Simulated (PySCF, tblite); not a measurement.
# CNO−: protonation

Aim: compute the protonation of CNO− (`[N-]=C=O`).

Computed with tblite 0.8.0 and PySCF 2.14.0 and routines of our own; the level stands in each step. Atoms count from 0.

## (1) The starting structure

3 atoms, charge -1, multiplicity 1; geometry from: start built from the parent or by distance geometry.

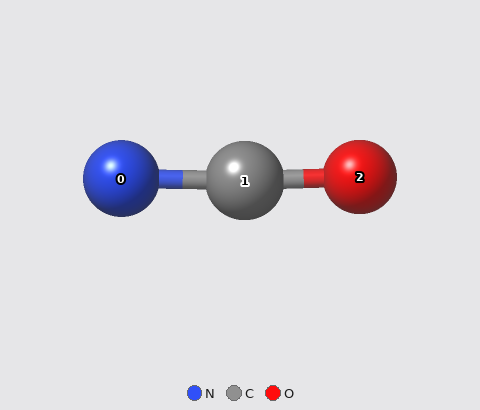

The starting geometry (nitrogen blue, carbon grey, oxygen red).

## (2) Optimising the geometry with GFN2-xTB

What the job is given:

```
{"job": {"kind": "relax", "xc": "GFN2-xTB", "basis": "xTB"}, "charge": -1, "multiplicity": 1}
N      1.274700     0.177100    -0.005300
C     -0.021900     0.112900    -0.023000
O     -1.229800     0.015300     0.003200
```

The run is started by

```console
> OMP_NUM_THREADS=1 python redox_run.py task.json out
```

The driver reads the jobs from task.json and runs them one after another.

Output:

```text
step      E/eV     max force
  0    -253.22479    9.724
  1    -251.90076   32.395
  2    -253.79321    5.527
  3    -253.93105    2.490
  4    -253.95986    0.638
  5    -253.96171    0.092
  6    -253.96189    0.081
  7    -253.96217    0.020
  8    -253.96217    0.002
```

Hardware: 1 thread of Arm Neoverse V2, shared host.

The steps of the relaxation: (the energy doesn't fall at every step)

| step | energy from step 0 (eV) | largest force (eV/Å) |
| --- | --- | --- |
| 0 | 0.0000 | 9.7242 |
| 1 | 1.3240 | 32.3948 |
| 2 | -0.5684 | 5.5269 |
| 3 | -0.7063 | 2.4896 |
| 4 | -0.7351 | 0.6382 |
| 5 | -0.7369 | 0.0915 |
| 6 | -0.7371 | 0.0807 |
| 7 | -0.7374 | 0.0203 |
| 8 | -0.7374 | 0.0020 |

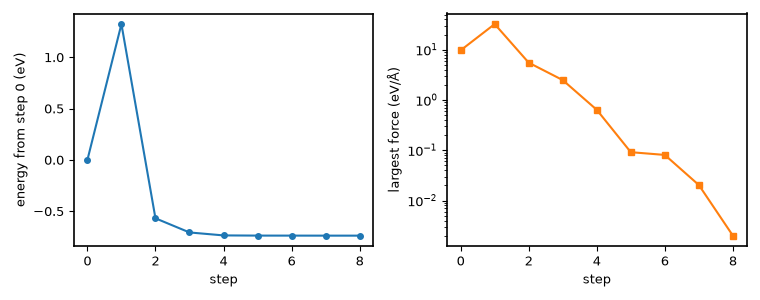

Energy and largest force along the relaxation.

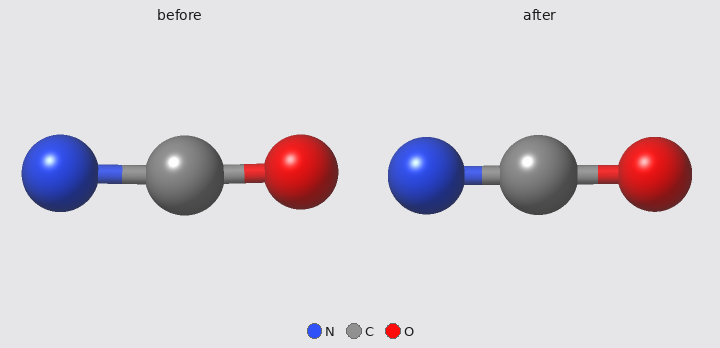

Before and after, at one scale.

Distances of close pairs at the start and the end, largest changes first:

| bond | before (Å) | after (Å) | change (Å) |
| --- | --- | --- | --- |
| N0–C1 | 1.298 | 1.168 | -0.130 |
| C1–O2 | 1.212 | 1.213 | +0.001 |

The end geometry stands in the next job.

## (3) Harmonic vibrations with GFN2-xTB

What the job is given:

```
{"job": {"kind": "ir", "xc": "GFN2-xTB", "basis": "xTB"}, "charge": -1, "multiplicity": 1}
N      1.188329     0.178531    -0.012879
C      0.022591     0.102746    -0.008424
O     -1.187958     0.024053    -0.003804
```

Output:

```text
mode    cm-1     km/mol
  1     538.1     71.85
  2     538.1     71.84
  3    1318.4     56.66
  4    2465.9    889.05
ZPE 29.072  H(298)-E 38.812  G(298)-E -26.984 kJ/mol  S 220.68 J/(mol K)
```

The strongest bands and the atoms that carry them (share of the mass-weighted mode):

| cm⁻¹ | km/mol | atoms |
| --- | --- | --- |
| 538 | 71.8 | C1 71 %, N0 16 %, O2 13 % |
| 538 | 71.8 | C1 71 %, N0 16 %, O2 13 % |
| 1318 | 56.7 | O2 56 %, N0 42 % |
| 2466 | 889.0 | C1 69 %, N0 25 % |

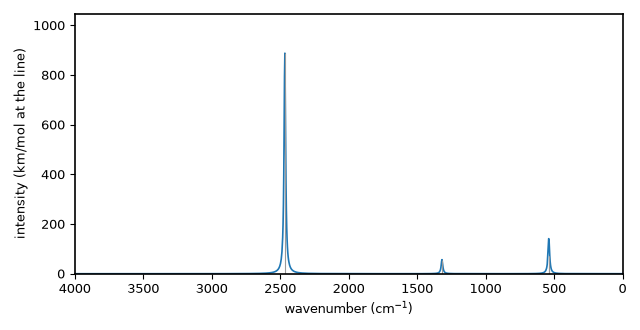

The infrared spectrum from these modes, unscaled. Lines are broadened to a width of 14 cm⁻¹ (Lorentzian).

## (4) Geometry optimisation at PBE0-D3(BJ)/ma-def2-SVP

What the job is given:

```
{"job": {"xc": "PBE0", "basis": "ma-def2-SVP", "d3": "d3bj", "grid": 1, "kind": "geom"}, "charge": -1, "multiplicity": 1}
N      1.188329     0.178531    -0.012879
C      0.022591     0.102746    -0.008424
O     -1.187958     0.024053    -0.003804
```

Output:

```text
step   0  E = -167.82458570  max force = 0.053000
step   1  E = -167.82590634  max force = 0.003654
step   2  E = -167.82591017  max force = 0.000365
optimisation converged
```

Wall time 1.3 s (1 thread of Arm Neoverse V2, shared host).

Step by step:

| step | energy from step 0 (eV) | largest force component (eV/Å) |
| --- | --- | --- |
| 0 | 0.0000 | 2.7254 |
| 1 | -0.0359 | 0.1879 |
| 2 | -0.0360 | 0.0188 |

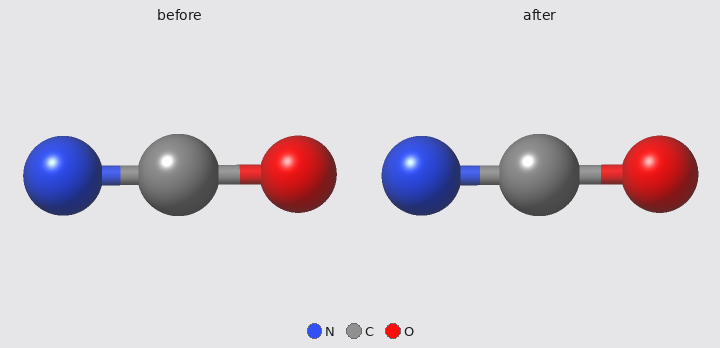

The geometry before (left) and after (right).

Distances of close pairs at the start and the end, largest changes first:

| bond | before (Å) | after (Å) | change (Å) |
| --- | --- | --- | --- |
| N0–C1 | 1.168 | 1.193 | +0.024 |
| C1–O2 | 1.213 | 1.222 | +0.008 |

The final coordinates are the input of the step that follows.

| at the end point | value |
| --- | --- |
| point group (found at 0.08 Å tolerance) | Cinfv |
| rotational constants (GHz, main isotopes) | 11.594, 11.594 |

## (5) Harmonic vibrations (CNO−): PBE0-D3(BJ)/ma-def2-SVP

What the job is given:

```
{"job": {"xc": "PBE0", "basis": "ma-def2-SVP", "d3": "d3bj", "grid": 2, "kind": "hessian"}, "charge": -1, "multiplicity": 1}
N      1.207084     0.179886    -0.012605
C      0.017087     0.102150    -0.007842
O     -1.201871     0.022481    -0.002941
```

Output:

```text
coarse grid: 3240 points
cycle   1  E = -167.6925031762  dE =  3.342e-01  |g| = 7.110e-01  |ddm| = 2.352e+00
cycle   2  E = -167.5532271671  dE =  1.393e-01  |g| = 1.122e+00  |ddm| = 1.341e+00
cycle   3  E = -167.7985195669  dE = -2.453e-01  |g| = 6.339e-02  |ddm| = 7.858e-01
cycle   4  E = -167.7992521981  dE = -7.326e-04  |g| = 3.596e-02  |ddm| = 8.749e-02
cycle   5  E = -167.7994084617  dE = -1.563e-04  |g| = 2.433e-02  |ddm| = 4.000e-02
cycle   6  E = -167.7995396775  dE = -1.312e-04  |g| = 1.479e-03  |ddm| = 2.028e-02
cycle   7  E = -167.7995401234  dE = -4.459e-07  |g| = 1.981e-04  |ddm| = 1.382e-03
final grid: 33408 points
cycle   8  E = -167.8259077089  dE =  7.175e-06  |g| = 8.829e-03  |ddm| = 1.410e-02
cycle   9  E = -167.8258416710  dE =  6.604e-05  |g| = 1.992e-02  |ddm| = 1.863e-02
cycle  10  E = -167.8259219450  dE = -8.027e-05  |g| = 2.042e-03  |ddm| = 1.404e-02
cycle  11  E = -167.8259228605  dE = -9.155e-07  |g| = 1.589e-04  |ddm| = 1.598e-03
cycle  12  E = -167.8259228656  dE = -5.111e-09  |g| = 4.533e-05  |ddm| = 1.626e-04
cycle  13  E = -167.8259228661  dE = -5.173e-10  |g| = 7.249e-06  |ddm| = 5.259e-05
cycle  14  E = -167.8259228662  dE = -1.489e-11  |g| = 6.061e-07  |ddm| = 9.313e-06
converged SCF energy = -167.8259228662

mode    cm-1
  1     634.4
  2     634.4
  3    1293.3
  4    2276.2
ZPE 28.939  H(298)-E 38.392  G(298)-E -27.038 kJ/mol  S 219.45 J/(mol K)
```

It took 5.1 s on 1 thread of Arm Neoverse V2, shared host; peak memory 0.6 GiB.

Zero-point energy 28.94 kJ/mol (xTB gave 29.07).

## (6) Single point (CNO−): PBE0-D3(BJ)/ma-def2-TZVP

Geometry: PBE0-D3(BJ)/ma-def2-SVP.

What the job is given:

```
{"job": {"kind": "sp", "xc": "PBE0", "basis": "ma-def2-TZVP", "d3": "d3bj", "grid": 2}, "charge": -1, "multiplicity": 1}
N      1.207084     0.179886    -0.012605
C      0.017087     0.102150    -0.007842
O     -1.201871     0.022481    -0.002941
```

Output:

```text
coarse grid: 3240 points
cycle   1  E = -167.9003015511  dE =  3.574e-01  |g| = 7.562e-01  |ddm| = 1.622e+00
cycle   2  E = -167.7402456945  dE =  1.601e-01  |g| = 1.219e+00  |ddm| = 1.197e+00
cycle   3  E = -168.0144874589  dE = -2.742e-01  |g| = 8.328e-02  |ddm| = 6.731e-01
cycle   4  E = -168.0151944127  dE = -7.070e-04  |g| = 6.440e-02  |ddm| = 7.979e-02
cycle   5  E = -168.0158825269  dE = -6.881e-04  |g| = 2.712e-02  |ddm| = 4.585e-02
cycle   6  E = -168.0160407978  dE = -1.583e-04  |g| = 1.906e-03  |ddm| = 1.668e-02
cycle   7  E = -168.0160415466  dE = -7.488e-07  |g| = 2.117e-04  |ddm| = 1.524e-03
final grid: 33408 points
cycle   8  E = -168.0127910431  dE = -2.717e-06  |g| = 8.302e-03  |ddm| = 2.505e-02
cycle   9  E = -168.0127403969  dE =  5.065e-05  |g| = 1.811e-02  |ddm| = 1.215e-02
cycle  10  E = -168.0128022509  dE = -6.185e-05  |g| = 1.989e-03  |ddm| = 9.462e-03
cycle  11  E = -168.0128030914  dE = -8.404e-07  |g| = 3.204e-04  |ddm| = 1.191e-03
cycle  12  E = -168.0128031078  dE = -1.644e-08  |g| = 8.185e-05  |ddm| = 1.783e-04
cycle  13  E = -168.0128031094  dE = -1.558e-09  |g| = 7.920e-06  |ddm| = 5.892e-05
converged SCF energy = -168.0128031094
```

It took 0.82 s on 1 thread of Arm Neoverse V2, shared host.

## (7) Optimising the geometry with GFN2-xTB

This step treats CHNO, `N=C=O`.

What the job is given:

```
{"job": {"kind": "relax", "xc": "GFN2-xTB", "basis": "xTB"}, "charge": 0, "multiplicity": 1}
N      1.223300     0.173800    -0.017900
C      0.006400     0.110800    -0.030900
O     -1.184400     0.014900     0.000200
H      1.582100     0.161800    -1.001700
```

Output:

```text
step      E/eV     max force
  0    -261.91288    4.016
  1    -261.82923   10.069
  2    -262.07406    2.813
  3    -262.10284    1.392
  4    -262.13162    0.762
  5    -262.19631    1.375
  6    -262.25137    1.741
  7    -262.27662    0.788
  8    -262.28119    0.213
  9    -262.28205    0.130
 10    -262.28253    0.092
 11    -262.28296    0.043
 12    -262.28300    0.025
 13    -262.28301    0.005
```

Step by step: (the energy doesn't fall at every step)

| step | energy from step 0 (eV) | largest force (eV/Å) |
| --- | --- | --- |
| 0 | 0.0000 | 4.0159 |
| 1 | 0.0836 | 10.0687 |
| 2 | -0.1612 | 2.8129 |
| 3 | -0.1900 | 1.3919 |
| 4 | -0.2187 | 0.7624 |
| 5 | -0.2834 | 1.3753 |
| 6 | -0.3385 | 1.7408 |
| 7 | -0.3637 | 0.7876 |
| 8 | -0.3683 | 0.2130 |
| 9 | -0.3692 | 0.1300 |
| 10 | -0.3697 | 0.0917 |
| 11 | -0.3701 | 0.0426 |
| 12 | -0.3701 | 0.0250 |
| 13 | -0.3701 | 0.0055 |

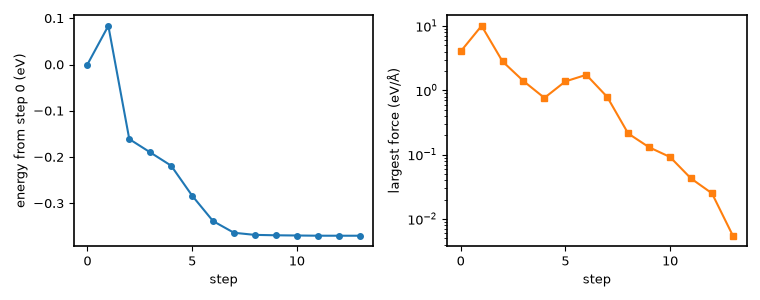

Energy and force, step by step.

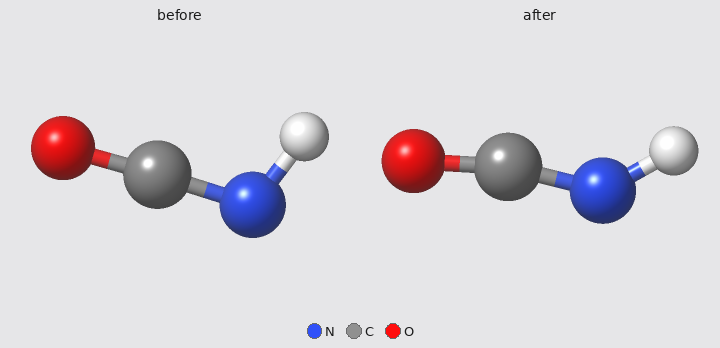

The geometry before (left) and after (right).

Close pairs (by a distance rule), those that changed most:

| bond | before (Å) | after (Å) | change (Å) |
| --- | --- | --- | --- |
| N0–H3 | 1.047 | 0.993 | -0.054 |
| C1–O2 | 1.195 | 1.154 | -0.041 |
| N0–C1 | 1.219 | 1.191 | -0.028 |

The final coordinates are the input of the step that follows.

## (8) Harmonic vibrations with GFN2-xTB

What the job is given:

```
{"job": {"kind": "ir", "xc": "GFN2-xTB", "basis": "xTB"}, "charge": 0, "multiplicity": 1}
N      1.108876     0.167274    -0.182498
C     -0.077587     0.089228    -0.118609
O     -1.197422     0.026262     0.152522
H      1.793528     0.178488    -0.901616
```

Output:

```text
mode    cm-1     km/mol
  1     527.8     23.17
  2     553.6      3.12
  3     683.9    262.82
  4    1405.1      5.57
  5    2512.2    969.03
  6    3638.4     91.17
ZPE 55.752  H(298)-E 67.029  G(298)-E -4.019 kJ/mol  S 238.30 J/(mol K)
```

The strongest bands and the atoms that carry them (share of the mass-weighted mode):

| cm⁻¹ | km/mol | atoms |
| --- | --- | --- |
| 528 | 23.2 | C1 58 %, H3 21 %, O2 15 % |
| 554 | 3.1 | C1 60 %, H3 22 %, O2 14 % |
| 684 | 262.8 | H3 68 %, N0 19 %, C1 12 % |
| 1405 | 5.6 | O2 48 %, N0 47 % |
| 2512 | 969.0 | C1 72 %, O2 14 %, N0 13 % |
| 3638 | 91.2 | H3 92 % |

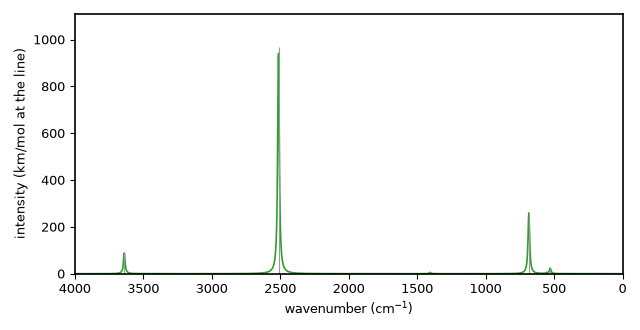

The infrared spectrum from these modes, unscaled. Lines are broadened to a width of 14 cm⁻¹ (Lorentzian).

## (9) Geometry optimisation at PBE0-D3(BJ)/ma-def2-SVP

This step treats CHNO, `N=C=O`.

What the job is given:

```
{"job": {"xc": "PBE0", "basis": "ma-def2-SVP", "d3": "d3bj", "grid": 1, "kind": "geom"}, "charge": 0, "multiplicity": 1}
N      1.108876     0.167274    -0.182498
C     -0.077587     0.089228    -0.118609
O     -1.197422     0.026262     0.152522
H      1.793528     0.178488    -0.901616
```

Output:

```text
step   0  E = -168.37857555  max force = 0.028800
step   1  E = -168.38009433  max force = 0.002442
step   2  E = -168.38017822  max force = 0.001849
step   3  E = -168.38019892  max force = 0.000349
step   4  E = -168.38019977  max force = 0.000020
optimisation converged
```

It took 2.3 s on 1 thread of Arm Neoverse V2, shared host.

The steps of the relaxation:

| step | energy from step 0 (eV) | largest force component (eV/Å) |
| --- | --- | --- |
| 0 | 0.0000 | 1.4810 |
| 1 | -0.0413 | 0.1256 |
| 2 | -0.0436 | 0.0951 |
| 3 | -0.0442 | 0.0179 |
| 4 | -0.0442 | 0.0010 |

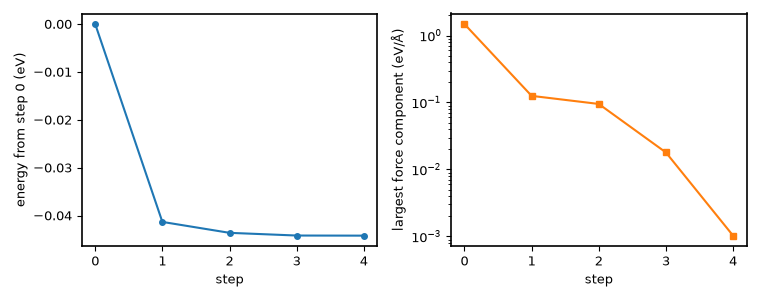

Energy and force, step by step.

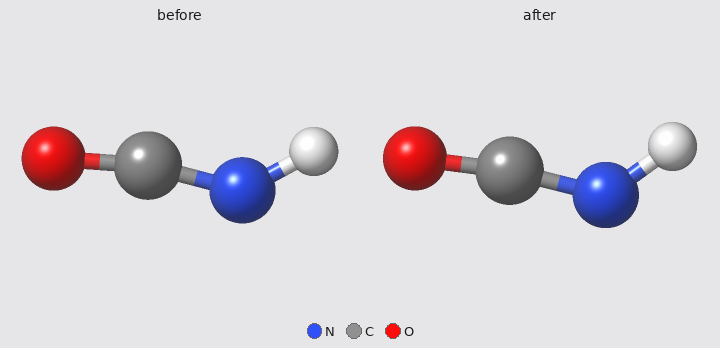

Before and after, at one scale.

Distances of close pairs at the start and the end, largest changes first:

| bond | before (Å) | after (Å) | change (Å) |
| --- | --- | --- | --- |
| N0–C1 | 1.191 | 1.210 | +0.019 |
| N0–H3 | 0.993 | 1.008 | +0.016 |
| C1–O2 | 1.154 | 1.164 | +0.011 |

The end geometry stands in the next job.

| at the end point | value |
| --- | --- |
| point group (found at 0.08 Å tolerance) | Cs |
| rotational constants (GHz, main isotopes) | 998.2, 11.059, 10.938 |
| dipole moment (D) | 2.38 |

## (10) Harmonic vibrations (CHNO, N=C=O): PBE0-D3(BJ)/ma-def2-SVP

What the job is given:

```
{"job": {"xc": "PBE0", "basis": "ma-def2-SVP", "d3": "d3bj", "grid": 2, "kind": "hessian"}, "charge": 0, "multiplicity": 1}
N      1.146471     0.173866    -0.149961
C     -0.058227     0.092859    -0.073984
O     -1.201468     0.023265     0.136204
H      1.741025     0.172769    -0.964537
```

Output:

```text
coarse grid: 3856 points
cycle   1  E = -168.2730808839  dE =  5.399e-01  |g| = 6.428e-01  |ddm| = 2.524e+00
cycle   2  E = -168.0437032162  dE =  2.294e-01  |g| = 1.287e+00  |ddm| = 1.401e+00
cycle   3  E = -168.3427007703  dE = -2.990e-01  |g| = 2.310e-01  |ddm| = 9.436e-01
cycle   4  E = -168.3537952576  dE = -1.109e-02  |g| = 5.667e-02  |ddm| = 2.045e-01
cycle   5  E = -168.3544977949  dE = -7.025e-04  |g| = 8.556e-03  |ddm| = 5.298e-02
cycle   6  E = -168.3545153046  dE = -1.751e-05  |g| = 1.796e-03  |ddm| = 9.936e-03
cycle   7  E = -168.3545160168  dE = -7.122e-07  |g| = 2.136e-04  |ddm| = 1.843e-03
final grid: 38784 points
cycle   8  E = -168.3801910614  dE =  7.171e-06  |g| = 1.005e-02  |ddm| = 1.656e-02
cycle   9  E = -168.3801041449  dE =  8.692e-05  |g| = 2.301e-02  |ddm| = 2.164e-02
cycle  10  E = -168.3802103038  dE = -1.062e-04  |g| = 1.166e-03  |ddm| = 1.596e-02
cycle  11  E = -168.3802106312  dE = -3.273e-07  |g| = 2.334e-04  |ddm| = 1.160e-03
cycle  12  E = -168.3802106411  dE = -9.943e-09  |g| = 4.721e-05  |ddm| = 1.901e-04
cycle  13  E = -168.3802106416  dE = -4.894e-10  |g| = 1.163e-05  |ddm| = 4.774e-05
cycle  14  E = -168.3802106416  dE = -3.195e-11  |g| = 1.370e-06  |ddm| = 1.146e-05
converged SCF energy = -168.3802106416

mode    cm-1
  1     537.7
  2     640.4
  3     682.0
  4    1377.9
  5    2418.3
  6    3762.6
ZPE 56.338  H(298)-E 67.475  G(298)-E -3.706 kJ/mol  S 238.74 J/(mol K)
```

It took 8 s on 1 thread of Arm Neoverse V2, shared host; peak memory 0.71 GiB.

Zero-point energy 56.34 kJ/mol (xTB gave 55.75).

[end of part 1 of 3]
